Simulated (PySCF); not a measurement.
Geometry relaxation of GaH2S (charge +1)

- system: GaH2S, charge +1, SMILES [Ga+].S
- method: PBE0-D3(BJ)/def2-TZVPD geometry optimisation, gas phase (PySCF 2.14.0)

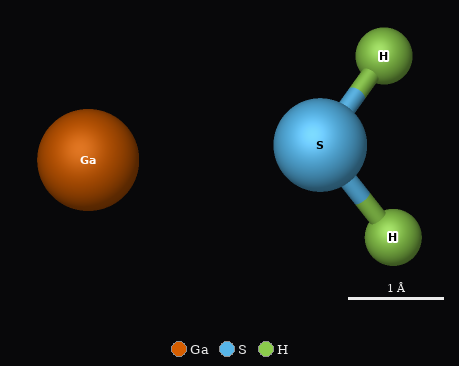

The input geometry (ball-and-stick view, seen at a tilt). Sticks mark near contacts.

**Input**
```
{"job": {"xc": "PBE0", "basis": "def2-TZVPD", "d3": "d3bj", "grid": 3, "kind": "geom", "shake": 0.01}, "charge": 1, "multiplicity": 1, "parts": [{"atoms": "0-0", "charge": 1, "multiplicity": 1}, {"atoms": "1-3", "charge": 0, "multiplicity": 1}]}
Ga     0.074666    -0.019380    -0.081970
S     -2.310085    -0.552761    -1.544915
H     -1.901491    -1.084604    -2.699784
H     -2.698219    -1.720317    -1.075267
```

The first line tells a small driver script what to run in PySCF; the rest is the geometry in Å.

Command:
```bash
OMP_NUM_THREADS=1 python <driver script> task.json out
```

**Output**
```
step   0  E = -2323.62819386  max force = 0.016534
step   1  E = -2323.62926340  max force = 0.003641
step   2  E = -2323.62932616  max force = 0.000674
step   3  E = -2323.62933371  max force = 0.000450
step   4  E = -2323.62933783  max force = 0.000212
optimisation converged
```

**Trajectory as extended XYZ (Å, eV, eV/Å), 5 frames, from step=0 to step=4**
```
4
Properties=species:S:1:pos:R:3:forces:R:3 step=0 energy=-63229.14375
Ga    0.0747   -0.0194   -0.0820   -0.0544  -0.0600  -0.0640
S    -2.3101   -0.5528   -1.5449    0.0671   0.8502  -0.0729
H    -1.9015   -1.0846   -2.6998    0.1996  -0.0627  -0.2583
H    -2.6982   -1.7203   -1.0753   -0.2123  -0.7275   0.3952
4
Properties=species:S:1:pos:R:3:forces:R:3 step=1 energy=-63229.17285
Ga    0.0826   -0.1958   -0.1990   -0.0290   0.0048  -0.0051
S    -2.3740   -0.4785   -1.5361    0.0631  -0.1872  -0.0117
H    -1.8441   -1.0189   -2.6580   -0.0865   0.0268   0.1200
H    -2.6997   -1.6838   -1.0089    0.0523   0.1557  -0.1031
4
Properties=species:S:1:pos:R:3:forces:R:3 step=2 energy=-63229.17456
Ga    0.0829   -0.1946   -0.1949   -0.0190   0.0028  -0.0043
S    -2.3687   -0.4787   -1.5350    0.0346  -0.0211   0.0138
H    -1.8547   -1.0238   -2.6555   -0.0122   0.0051  -0.0086
H    -2.6946   -1.6799   -1.0166   -0.0034   0.0133  -0.0009
4
Properties=species:S:1:pos:R:3:forces:R:3 step=3 energy=-63229.17477
Ga    0.0831   -0.1935   -0.1921   -0.0130   0.0014  -0.0043
S    -2.3643   -0.4800   -1.5346    0.0231   0.0104   0.0101
H    -1.8597   -1.0246   -2.6590   -0.0033  -0.0016  -0.0121
H    -2.6941   -1.6789   -1.0161   -0.0068  -0.0102   0.0062
4
Properties=species:S:1:pos:R:3:forces:R:3 step=4 energy=-63229.17488
Ga    0.0833   -0.1921   -0.1894   -0.0046  -0.0003  -0.0033
S    -2.3588   -0.4810   -1.5338    0.0059   0.0109   0.0035
H    -1.8655   -1.0254   -2.6634    0.0016  -0.0021  -0.0035
H    -2.6942   -1.6785   -1.0153   -0.0029  -0.0085   0.0032
```

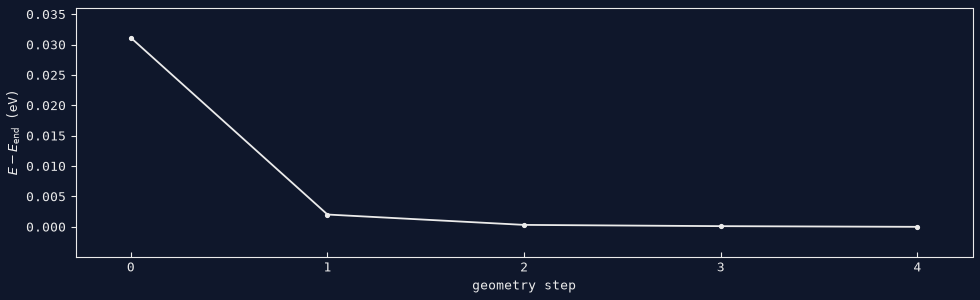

Progress of the relaxation, step by step (steps are counted from 0).

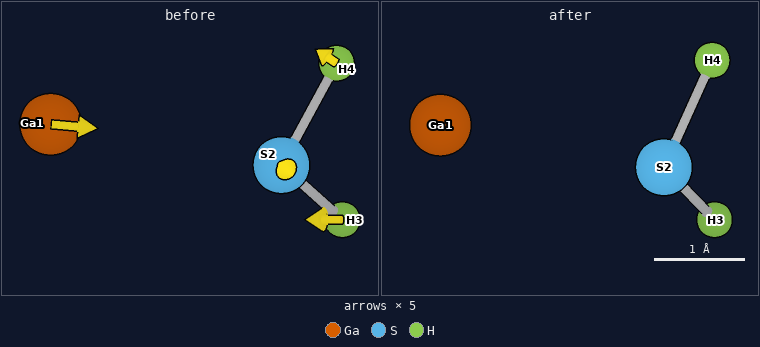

Before (left) and after (right) the relaxation, at one scale (ball-and-stick view, seen at a tilt). The yellow arrows give the displacements, magnified 5 times. The largest move after the best rigid fit is that of Ga1, 0.11 Å. Largest moves by element: Ga 0.11 Å, H 0.10 Å, S 0.07 Å. Distances before and after: S2–H4 1.317 → 1.347 Å, S2–H3 1.335 → 1.348 Å. The energy falls by 0.031 eV in 4 geometry steps. The largest force component goes from 0.85 to 0.011 eV/Å. (Atoms are counted from 1 in the order of the input.)

**Summary**

```tsv
quantity	value
outcome	converged
total energy	−2323.629338 hartree
point group	Cs
hardware	1 CPU thread, shared host
wall time	29 s
peak memory	0.52 GiB
```

Hardware: one thread of Arm Neoverse N1. The machine was shared with other jobs.
